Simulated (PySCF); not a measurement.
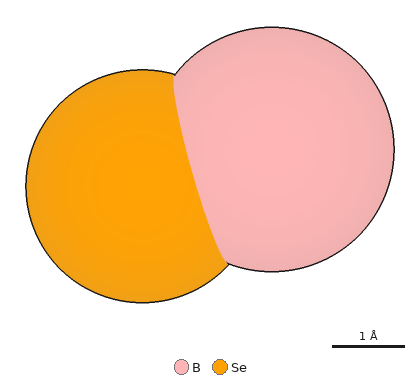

A diatomic species, drawn at its M06-L/3-21G (UKS) bond length. State: charge +1, triplet. Singly occupied orbitals: π↑ σ↑. Program: PySCF 2.14.0; non-relativistic.

Give the equilibrium distance, the harmonic wavenumber and the dissociation energy to ground-configuration atoms with CCSD(T)/3-21G (UHF); CCSD/3-21G (UHF); M06-2X/3-21G (UKS); M06-L/3-21G (UKS); MP2/3-21G (UHF); PBE/3-21G (UKS); PBE0/3-21G (UKS); SCS-MP2/3-21G (UHF).

The species is BSe⁺.

| level | r_e (Å) | ω_e (cm⁻¹) | D_e (eV) |
| --- | --- | --- | --- |
| CCSD(T)/3-21G (UHF) | 1.918 | 629 | 1.63 |
| CCSD/3-21G (UHF) | 1.914 | 618 | 1.50 |
| M06-2X/3-21G (UKS) | 1.882 | 698 | 2.31 |
| M06-L/3-21G (UKS) | 1.892 | 692 | 2.85 |
| MP2/3-21G (UHF) | 1.876 | 752 | 1.84 |
| PBE/3-21G (UKS) | 1.893 | 693 | 3.27 |
| PBE0/3-21G (UKS) | 1.878 | 711 | 2.82 |
| SCS-MP2/3-21G (UHF) | 1.887 | 723 | 1.65 |
